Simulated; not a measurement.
# AlH$_{2}$OF$_{3}$: molecular dynamics (part 1 of 3)

The run: molecular dynamics of AlH$_{2}$OF$_{3}$. Method and program: RHF/def2-SVP.

It belongs to a series of runs on one base structure; here: dynamics from the highest image of the converged band. Figures and captions count atoms from 1; the log counts them from 0 in places.

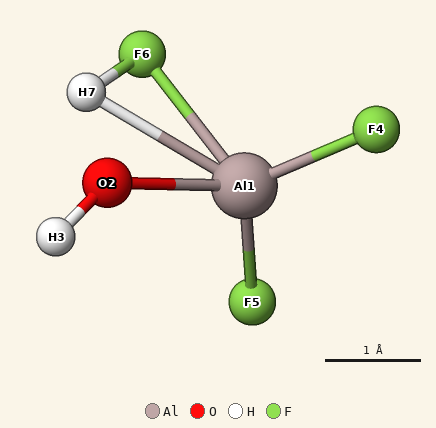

The input geometry (ball-and-stick view, seen at a tilt; atoms are numbered from 1 in the order of the input). Sticks mark near contacts. Bond lengths as drawn: Al–F 1.64 to 1.86 Å, Al–H 1.94 Å, Al–O 1.77 Å, F–H 1.07 Å and H–O 0.94 Å.

Input:
```yaml
crystal:
  periodic: [false, false, false]
  atoms:
    - { symbol: Al, position_ang: [-0.026372, 0.211054, 0.047713] }
    - { symbol: O, position_ang: [-0.183496, 0.064311, 1.808625] }
    - { symbol: H, position_ang: [-0.584603, -0.4764, 2.466722] }
    - { symbol: F, position_ang: [1.400741, -0.246876, -0.617722] }
    - { symbol: F, position_ang: [-1.404804, 0.024227, -0.823668] }
    - { symbol: F, position_ang: [0.09997, 1.93433, 0.739813] }
    - { symbol: H, position_ang: [-0.062435, 1.347854, 1.619319] }
basis:
  gaussian: { orbitals: def2-SVP }
hamiltonian:
  xc: hf
md:
  timestep: 0.5
  n_steps: 200
  ensemble: nve
  temperature: 300.0
  initial_velocities: maxwell_boltzmann
  seed: 8916
```

Launch command:
```bash
dft run input.yaml --threads 1 --pin off --max-ram 2048MiB --backend cpu --events-out ev --progress --plain --runs-dir out
```

Log:
```
Engine: dft, aarch64-unknown-linux-gnu
Functional definition: HF
  exchange = exact_x
  correlation = 0
826 factors; integrals over basis functions are off by at most 3.4e-4 eV
mean field evaluation 1: about -16761.4661 eV, gradient 4.7e1 eV
mean field evaluation 2: about -16761.5017 eV, gradient 4.7e1 eV
mean field evaluation 4: about -16765.1947 eV, gradient 2.0e0 eV
mean field evaluation 8: about -16765.2173 eV, gradient 4.5e-2 eV
mean field -16765.21728731 eV, -616.1103714363 hartree, gradient 3.6e-5 eV, S^2 0.000000; 0 other end points of the search recorded, 0 dependent functions left out
the calculation of the forces begins
reference -16765.21728731 eV, -616.1103714363 hartree; 25, 25 occupied and 59, 59 virtual orbitals, 826 factors
md step     0: t =     0.00 fs  T =   300.0 K  F+E_penalty+E_count = -16765.21728731 eV  E_kin = 0.193890 eV  conserved = -16765.02339732 eV  (34 SCF iters)
these checks for a lower state are left out or cut short: starts, cluster_reference, orbital_swaps, neighbouring_geometries, increment
826 factors; integrals over basis functions are off by at most 3.4e-4 eV
mean field evaluation 16: about -16765.2168 eV, gradient 4.1e-4 eV
mean field -16765.21677248 eV, -616.1103525166 hartree, gradient 7.1e-5 eV, S^2 0.000000; 0 other end points of the search recorded, 0 dependent functions left out
the calculation of the forces begins
reference -16765.21677248 eV, -616.1103525166 hartree; 25, 25 occupied and 59, 59 virtual orbitals, 826 factors
md step     1: t =     0.50 fs  T =   299.2 K  F+E_penalty+E_count = -16765.21677248 eV  E_kin = 0.193379 eV  conserved = -16765.02339397 eV  (33 SCF iters)
[... from here on the SCF iterations and repeated set-up lines of each step are left out, up to the last step ...]
md step     2: t =     1.00 fs  T =   296.9 K  F+E_penalty+E_count = -16765.21526245 eV  E_kin = 0.191886 eV  conserved = -16765.02337615 eV  (33 SCF iters)
md step     3: t =     1.50 fs  T =   293.5 K  F+E_penalty+E_count = -16765.21305205 eV  E_kin = 0.189699 eV  conserved = -16765.02335309 eV  (33 SCF iters)
md step     4: t =     2.00 fs  T =   289.6 K  F+E_penalty+E_count = -16765.21051330 eV  E_kin = 0.187178 eV  conserved = -16765.02333567 eV  (32 SCF iters)
md step     5: t =     2.50 fs  T =   285.6 K  F+E_penalty+E_count = -16765.20792506 eV  E_kin = 0.184594 eV  conserved = -16765.02333060 eV  (33 SCF iters)
md step     6: t =     3.00 fs  T =   281.7 K  F+E_penalty+E_count = -16765.20536976 eV  E_kin = 0.182033 eV  conserved = -16765.02333651 eV  (32 SCF iters)
md step     7: t =     3.50 fs  T =   277.6 K  F+E_penalty+E_count = -16765.20275179 eV  E_kin = 0.179406 eV  conserved = -16765.02334536 eV  (33 SCF iters)
md step     8: t =     4.00 fs  T =   273.2 K  F+E_penalty+E_count = -16765.19992557 eV  E_kin = 0.176579 eV  conserved = -16765.02334627 eV  (33 SCF iters)
md step     9: t =     4.50 fs  T =   268.5 K  F+E_penalty+E_count = -16765.19686562 eV  E_kin = 0.173534 eV  conserved = -16765.02333199 eV  (33 SCF iters)
md step    10: t =     5.00 fs  T =   263.8 K  F+E_penalty+E_count = -16765.19377945 eV  E_kin = 0.170476 eV  conserved = -16765.02330346 eV  (32 SCF iters)
md step    11: t =     5.50 fs  T =   259.7 K  F+E_penalty+E_count = -16765.19109103 eV  E_kin = 0.167820 eV  conserved = -16765.02327080 eV  (33 SCF iters)
md step    12: t =     6.00 fs  T =   256.9 K  F+E_penalty+E_count = -16765.18929485 eV  E_kin = 0.166049 eV  conserved = -16765.02324548 eV  (32 SCF iters)
md step    13: t =     6.50 fs  T =   256.1 K  F+E_penalty+E_count = -16765.18878028 eV  E_kin = 0.165547 eV  conserved = -16765.02323292 eV  (32 SCF iters)
md step    14: t =     7.00 fs  T =   257.7 K  F+E_penalty+E_count = -16765.18974969 eV  E_kin = 0.166522 eV  conserved = -16765.02322777 eV  (32 SCF iters)
md step    15: t =     7.50 fs  T =   261.6 K  F+E_penalty+E_count = -16765.19229905 eV  E_kin = 0.169082 eV  conserved = -16765.02321705 eV  (33 SCF iters)
md step    16: t =     8.00 fs  T =   268.3 K  F+E_penalty+E_count = -16765.19661422 eV  E_kin = 0.173426 eV  conserved = -16765.02318855 eV  (33 SCF iters)
md step    17: t =     8.50 fs  T =   278.5 K  F+E_penalty+E_count = -16765.20315812 eV  E_kin = 0.180020 eV  conserved = -16765.02313824 eV  (33 SCF iters)
md step    18: t =     9.00 fs  T =   293.5 K  F+E_penalty+E_count = -16765.21273614 eV  E_kin = 0.189664 eV  conserved = -16765.02307255 eV  (34 SCF iters)
md step    19: t =     9.50 fs  T =   314.7 K  F+E_penalty+E_count = -16765.22640396 eV  E_kin = 0.203398 eV  conserved = -16765.02300633 eV  (34 SCF iters)
md step    20: t =    10.00 fs  T =   343.9 K  F+E_penalty+E_count = -16765.24525228 eV  E_kin = 0.222292 eV  conserved = -16765.02296018 eV  (55 SCF iters)
md step    21: t =    10.50 fs  T =   382.4 K  F+E_penalty+E_count = -16765.27011623 eV  E_kin = 0.247156 eV  conserved = -16765.02295983 eV  (34 SCF iters)
md step    22: t =    11.00 fs  T =   430.4 K  F+E_penalty+E_count = -16765.30121748 eV  E_kin = 0.278175 eV  conserved = -16765.02304216 eV  (34 SCF iters)
md step    23: t =    11.50 fs  T =   486.5 K  F+E_penalty+E_count = -16765.33768070 eV  E_kin = 0.314423 eV  conserved = -16765.02325734 eV  (34 SCF iters)
md step    24: t =    12.00 fs  T =   546.6 K  F+E_penalty+E_count = -16765.37690232 eV  E_kin = 0.353248 eV  conserved = -16765.02365464 eV  (33 SCF iters)
md step    25: t =    12.50 fs  T =   603.1 K  F+E_penalty+E_count = -16765.41400545 eV  E_kin = 0.389781 eV  conserved = -16765.02422458 eV  (33 SCF iters)
md step    26: t =    13.00 fs  T =   645.9 K  F+E_penalty+E_count = -16765.44222469 eV  E_kin = 0.417433 eV  conserved = -16765.02479211 eV  (33 SCF iters)
md step    27: t =    13.50 fs  T =   666.4 K  F+E_penalty+E_count = -16765.45565160 eV  E_kin = 0.430697 eV  conserved = -16765.02495473 eV  (33 SCF iters)
md step    28: t =    14.00 fs  T =   666.2 K  F+E_penalty+E_count = -16765.45486654 eV  E_kin = 0.430556 eV  conserved = -16765.02431009 eV  (33 SCF iters)
md step    29: t =    14.50 fs  T =   663.3 K  F+E_penalty+E_count = -16765.45178992 eV  E_kin = 0.428720 eV  conserved = -16765.02306994 eV  (32 SCF iters)
md step    30: t =    15.00 fs  T =   685.6 K  F+E_penalty+E_count = -16765.46547316 eV  E_kin = 0.443132 eV  conserved = -16765.02234124 eV  (32 SCF iters)
md step    31: t =    15.50 fs  T =   747.6 K  F+E_penalty+E_count = -16765.50626295 eV  E_kin = 0.483174 eV  conserved = -16765.02308881 eV  (34 SCF iters)
md step    32: t =    16.00 fs  T =   832.7 K  F+E_penalty+E_count = -16765.56299702 eV  E_kin = 0.538178 eV  conserved = -16765.02481886 eV  (32 SCF iters)
md step    33: t =    16.50 fs  T =   903.8 K  F+E_penalty+E_count = -16765.61022627 eV  E_kin = 0.584119 eV  conserved = -16765.02610726 eV  (32 SCF iters)
md step    34: t =    17.00 fs  T =   931.8 K  F+E_penalty+E_count = -16765.62838471 eV  E_kin = 0.602230 eV  conserved = -16765.02615441 eV  (34 SCF iters)
md step    35: t =    17.50 fs  T =   914.1 K  F+E_penalty+E_count = -16765.61595974 eV  E_kin = 0.590758 eV  conserved = -16765.02520187 eV  (35 SCF iters)
md step    36: t =    18.00 fs  T =   871.0 K  F+E_penalty+E_count = -16765.58685116 eV  E_kin = 0.562949 eV  conserved = -16765.02390258 eV  (36 SCF iters)
md step    37: t =    18.50 fs  T =   832.7 K  F+E_penalty+E_count = -16765.56093023 eV  E_kin = 0.538151 eV  conserved = -16765.02277905 eV  (35 SCF iters)
md step    38: t =    19.00 fs  T =   825.8 K  F+E_penalty+E_count = -16765.55583237 eV  E_kin = 0.533727 eV  conserved = -16765.02210492 eV  (35 SCF iters)
md step    39: t =    19.50 fs  T =   866.9 K  F+E_penalty+E_count = -16765.58229096 eV  E_kin = 0.560296 eV  conserved = -16765.02199493 eV  (35 SCF iters)
md step    40: t =    20.00 fs  T =   958.6 K  F+E_penalty+E_count = -16765.64203862 eV  E_kin = 0.619540 eV  conserved = -16765.02249869 eV  (35 SCF iters)
md step    41: t =    20.50 fs  T =  1088.4 K  F+E_penalty+E_count = -16765.72701846 eV  E_kin = 0.703404 eV  conserved = -16765.02361413 eV  (35 SCF iters)
md step    42: t =    21.00 fs  T =  1229.5 K  F+E_penalty+E_count = -16765.81979156 eV  E_kin = 0.794607 eV  conserved = -16765.02518488 eV  (36 SCF iters)
md step    43: t =    21.50 fs  T =  1346.2 K  F+E_penalty+E_count = -16765.89672484 eV  E_kin = 0.870034 eV  conserved = -16765.02669065 eV  (34 SCF iters)
md step    44: t =    22.00 fs  T =  1407.5 K  F+E_penalty+E_count = -16765.93680126 eV  E_kin = 0.909655 eV  conserved = -16765.02714604 eV  (35 SCF iters)
md step    45: t =    22.50 fs  T =  1409.3 K  F+E_penalty+E_count = -16765.93652379 eV  E_kin = 0.910856 eV  conserved = -16765.02566788 eV  (32 SCF iters)
md step    46: t =    23.00 fs  T =  1390.0 K  F+E_penalty+E_count = -16765.92125146 eV  E_kin = 0.898334 eV  conserved = -16765.02291742 eV  (34 SCF iters)
md step    47: t =    23.50 fs  T =  1410.4 K  F+E_penalty+E_count = -16765.93302719 eV  E_kin = 0.911534 eV  conserved = -16765.02149284 eV  (34 SCF iters)
md step    48: t =    24.00 fs  T =  1500.4 K  F+E_penalty+E_count = -16765.99281239 eV  E_kin = 0.969740 eV  conserved = -16765.02307192 eV  (34 SCF iters)
md step    49: t =    24.50 fs  T =  1626.7 K  F+E_penalty+E_count = -16766.07733508 eV  E_kin = 1.051342 eV  conserved = -16765.02599297 eV  (33 SCF iters)
md step    50: t =    25.00 fs  T =  1724.3 K  F+E_penalty+E_count = -16766.14204359 eV  E_kin = 1.114422 eV  conserved = -16765.02762197 eV  (32 SCF iters)
md step    51: t =    25.50 fs  T =  1751.7 K  F+E_penalty+E_count = -16766.15935823 eV  E_kin = 1.132102 eV  conserved = -16765.02725618 eV  (32 SCF iters)
md step    52: t =    26.00 fs  T =  1710.8 K  F+E_penalty+E_count = -16766.13145525 eV  E_kin = 1.105685 eV  conserved = -16765.02577065 eV  (32 SCF iters)
md step    53: t =    26.50 fs  T =  1632.3 K  F+E_penalty+E_count = -16766.07909116 eV  E_kin = 1.054926 eV  conserved = -16765.02416482 eV  (55 SCF iters)
md step    54: t =    27.00 fs  T =  1552.7 K  F+E_penalty+E_count = -16766.02649765 eV  E_kin = 1.003518 eV  conserved = -16765.02297954 eV  (33 SCF iters)
md step    55: t =    27.50 fs  T =  1500.6 K  F+E_penalty+E_count = -16765.99223250 eV  E_kin = 0.969834 eV  conserved = -16765.02239832 eV  (34 SCF iters)
md step    56: t =    28.00 fs  T =  1490.1 K  F+E_penalty+E_count = -16765.98554702 eV  E_kin = 0.963083 eV  conserved = -16765.02246422 eV  (34 SCF iters)
md step    57: t =    28.50 fs  T =  1519.7 K  F+E_penalty+E_count = -16766.00534815 eV  E_kin = 0.982163 eV  conserved = -16765.02318493 eV  (33 SCF iters)
md step    58: t =    29.00 fs  T =  1571.6 K  F+E_penalty+E_count = -16766.04021124 eV  E_kin = 1.015723 eV  conserved = -16765.02448826 eV  (34 SCF iters)
md step    59: t =    29.50 fs  T =  1615.5 K  F+E_penalty+E_count = -16766.07012294 eV  E_kin = 1.044093 eV  conserved = -16765.02602961 eV  (34 SCF iters)
md step    60: t =    30.00 fs  T =  1618.0 K  F+E_penalty+E_count = -16766.07269846 eV  E_kin = 1.045731 eV  conserved = -16765.02696746 eV  (33 SCF iters)
md step    61: t =    30.50 fs  T =  1563.2 K  F+E_penalty+E_count = -16766.03647564 eV  E_kin = 1.010306 eV  conserved = -16765.02616994 eV  (32 SCF iters)
md step    62: t =    31.00 fs  T =  1474.9 K  F+E_penalty+E_count = -16765.97671072 eV  E_kin = 0.953236 eV  conserved = -16765.02347498 eV  (34 SCF iters)
md step    63: t =    31.50 fs  T =  1414.2 K  F+E_penalty+E_count = -16765.93501467 eV  E_kin = 0.913981 eV  conserved = -16765.02103398 eV  (34 SCF iters)
md step    64: t =    32.00 fs  T =  1431.9 K  F+E_penalty+E_count = -16765.94700123 eV  E_kin = 0.925430 eV  conserved = -16765.02157142 eV  (34 SCF iters)
md step    65: t =    32.50 fs  T =  1516.6 K  F+E_penalty+E_count = -16766.00475951 eV  E_kin = 0.980153 eV  conserved = -16765.02460666 eV  (34 SCF iters)
md step    66: t =    33.00 fs  T =  1603.8 K  F+E_penalty+E_count = -16766.06362934 eV  E_kin = 1.036510 eV  conserved = -16765.02711936 eV  (32 SCF iters)
md step    67: t =    33.50 fs  T =  1635.5 K  F+E_penalty+E_count = -16766.08450263 eV  E_kin = 1.057051 eV  conserved = -16765.02745116 eV  (32 SCF iters)
md step    68: t =    34.00 fs  T =  1599.0 K  F+E_penalty+E_count = -16766.05960595 eV  E_kin = 1.033433 eV  conserved = -16765.02617305 eV  (32 SCF iters)
md step    69: t =    34.50 fs  T =  1519.4 K  F+E_penalty+E_count = -16766.00647463 eV  E_kin = 0.982003 eV  conserved = -16765.02447166 eV  (31 SCF iters)
md step    70: t =    35.00 fs  T =  1435.3 K  F+E_penalty+E_count = -16765.95074402 eV  E_kin = 0.927641 eV  conserved = -16765.02310303 eV  (32 SCF iters)
md step    71: t =    35.50 fs  T =  1379.5 K  F+E_penalty+E_count = -16765.91391326 eV  E_kin = 0.891567 eV  conserved = -16765.02234612 eV  (32 SCF iters)
md step    72: t =    36.00 fs  T =  1370.7 K  F+E_penalty+E_count = -16765.90814950 eV  E_kin = 0.885889 eV  conserved = -16765.02226075 eV  (33 SCF iters)
md step    73: t =    36.50 fs  T =  1411.1 K  F+E_penalty+E_count = -16765.93484069 eV  E_kin = 0.911984 eV  conserved = -16765.02285670 eV  (32 SCF iters)
md step    74: t =    37.00 fs  T =  1485.9 K  F+E_penalty+E_count = -16765.98441956 eV  E_kin = 0.960317 eV  conserved = -16765.02410263 eV  (33 SCF iters)
md step    75: t =    37.50 fs  T =  1565.1 K  F+E_penalty+E_count = -16766.03733271 eV  E_kin = 1.011554 eV  conserved = -16765.02577863 eV  (32 SCF iters)
md step    76: t =    38.00 fs  T =  1610.9 K  F+E_penalty+E_count = -16766.06834320 eV  E_kin = 1.041116 eV  conserved = -16765.02722693 eV  (36 SCF iters)
md step    77: t =    38.50 fs  T =  1594.0 K  F+E_penalty+E_count = -16766.05749756 eV  E_kin = 1.030203 eV  conserved = -16765.02729501 eV  (36 SCF iters)
md step    78: t =    39.00 fs  T =  1519.8 K  F+E_penalty+E_count = -16766.00735491 eV  E_kin = 0.982226 eV  conserved = -16765.02512854 eV  (36 SCF iters)
md step    79: t =    39.50 fs  T =  1441.4 K  F+E_penalty+E_count = -16765.95342577 eV  E_kin = 0.931570 eV  conserved = -16765.02185616 eV  (36 SCF iters)
md step    80: t =    40.00 fs  T =  1430.4 K  F+E_penalty+E_count = -16765.94507131 eV  E_kin = 0.924480 eV  conserved = -16765.02059144 eV  (36 SCF iters)
md step    81: t =    40.50 fs  T =  1513.2 K  F+E_penalty+E_count = -16766.00077199 eV  E_kin = 0.978004 eV  conserved = -16765.02276808 eV  (37 SCF iters)
md step    82: t =    41.00 fs  T =  1643.6 K  F+E_penalty+E_count = -16766.08831830 eV  E_kin = 1.062260 eV  conserved = -16765.02605834 eV  (36 SCF iters)
md step    83: t =    41.50 fs  T =  1747.4 K  F+E_penalty+E_count = -16766.15699663 eV  E_kin = 1.129316 eV  conserved = -16765.02768099 eV  (35 SCF iters)
md step    84: t =    42.00 fs  T =  1781.5 K  F+E_penalty+E_count = -16766.17857994 eV  E_kin = 1.151381 eV  conserved = -16765.02719936 eV  (35 SCF iters)
md step    85: t =    42.50 fs  T =  1750.0 K  F+E_penalty+E_count = -16766.15672273 eV  E_kin = 1.131055 eV  conserved = -16765.02566781 eV  (36 SCF iters)
md step    86: t =    43.00 fs  T =  1684.7 K  F+E_penalty+E_count = -16766.11294610 eV  E_kin = 1.088843 eV  conserved = -16765.02410270 eV  (59 SCF iters)
md step    87: t =    43.50 fs  T =  1621.5 K  F+E_penalty+E_count = -16766.07096539 eV  E_kin = 1.047949 eV  conserved = -16765.02301666 eV  (37 SCF iters)
md step    88: t =    44.00 fs  T =  1586.3 K  F+E_penalty+E_count = -16766.04783196 eV  E_kin = 1.025250 eV  conserved = -16765.02258233 eV  (37 SCF iters)
md step    89: t =    44.50 fs  T =  1590.0 K  F+E_penalty+E_count = -16766.05045949 eV  E_kin = 1.027609 eV  conserved = -16765.02285086 eV  (36 SCF iters)
md step    90: t =    45.00 fs  T =  1625.7 K  F+E_penalty+E_count = -16766.07453225 eV  E_kin = 1.050703 eV  conserved = -16765.02382879 eV  (36 SCF iters)
md step    91: t =    45.50 fs  T =  1670.0 K  F+E_penalty+E_count = -16766.10467750 eV  E_kin = 1.079292 eV  conserved = -16765.02538501 eV  (35 SCF iters)
md step    92: t =    46.00 fs  T =  1687.0 K  F+E_penalty+E_count = -16766.11730874 eV  E_kin = 1.090301 eV  conserved = -16765.02700749 eV  (35 SCF iters)
md step    93: t =    46.50 fs  T =  1643.1 K  F+E_penalty+E_count = -16766.08953496 eV  E_kin = 1.061924 eV  conserved = -16765.02761121 eV  (35 SCF iters)
md step    94: t =    47.00 fs  T =  1531.5 K  F+E_penalty+E_count = -16766.01587526 eV  E_kin = 0.989830 eV  conserved = -16765.02604551 eV  (36 SCF iters)
md step    95: t =    47.50 fs  T =  1393.9 K  F+E_penalty+E_count = -16765.92360898 eV  E_kin = 0.900850 eV  conserved = -16765.02275857 eV  (36 SCF iters)
md step    96: t =    48.00 fs  T =  1303.5 K  F+E_penalty+E_count = -16765.86312505 eV  E_kin = 0.842462 eV  conserved = -16765.02066283 eV  (37 SCF iters)
md step    97: t =    48.50 fs  T =  1304.8 K  F+E_penalty+E_count = -16765.86529425 eV  E_kin = 0.843272 eV  conserved = -16765.02202261 eV  (37 SCF iters)
md step    98: t =    49.00 fs  T =  1369.6 K  F+E_penalty+E_count = -16765.91031737 eV  E_kin = 0.885176 eV  conserved = -16765.02514160 eV  (37 SCF iters)
md step    99: t =    49.50 fs  T =  1429.7 K  F+E_penalty+E_count = -16765.95093710 eV  E_kin = 0.923997 eV  conserved = -16765.02694047 eV  (35 SCF iters)
md step   100: t =    50.00 fs  T =  1439.2 K  F+E_penalty+E_count = -16765.95675083 eV  E_kin = 0.930144 eV  conserved = -16765.02660691 eV  (36 SCF iters)
md step   101: t =    50.50 fs  T =  1398.4 K  F+E_penalty+E_count = -16765.92896777 eV  E_kin = 0.903781 eV  conserved = -16765.02518655 eV  (36 SCF iters)
md step   102: t =    51.00 fs  T =  1335.9 K  F+E_penalty+E_count = -16765.88712472 eV  E_kin = 0.863365 eV  conserved = -16765.02376012 eV  (37 SCF iters)
md step   103: t =    51.50 fs  T =  1284.0 K  F+E_penalty+E_count = -16765.85268619 eV  E_kin = 0.829877 eV  conserved = -16765.02280893 eV  (37 SCF iters)
md step   104: t =    52.00 fs  T =  1265.9 K  F+E_penalty+E_count = -16765.84061389 eV  E_kin = 0.818181 eV  conserved = -16765.02243275 eV  (37 SCF iters)
md step   105: t =    52.50 fs  T =  1290.9 K  F+E_penalty+E_count = -16765.85693338 eV  E_kin = 0.834287 eV  conserved = -16765.02264672 eV  (37 SCF iters)
md step   106: t =    53.00 fs  T =  1353.4 K  F+E_penalty+E_count = -16765.89815987 eV  E_kin = 0.874684 eV  conserved = -16765.02347591 eV  (37 SCF iters)
md step   107: t =    53.50 fs  T =  1433.1 K  F+E_penalty+E_count = -16765.95110000 eV  E_kin = 0.926240 eV  conserved = -16765.02486040 eV  (37 SCF iters)
md step   108: t =    54.00 fs  T =  1497.7 K  F+E_penalty+E_count = -16765.99440186 eV  E_kin = 0.967967 eV  conserved = -16765.02643530 eV  (36 SCF iters)
```

Timing: a run of the calculation behind this (7 atoms in its input) needed 3.4 min (wall time) on one thread of Arm Neoverse V2, with a peak memory of 0.14 GiB. The host was shared, so the time is rough. The program was a development build.
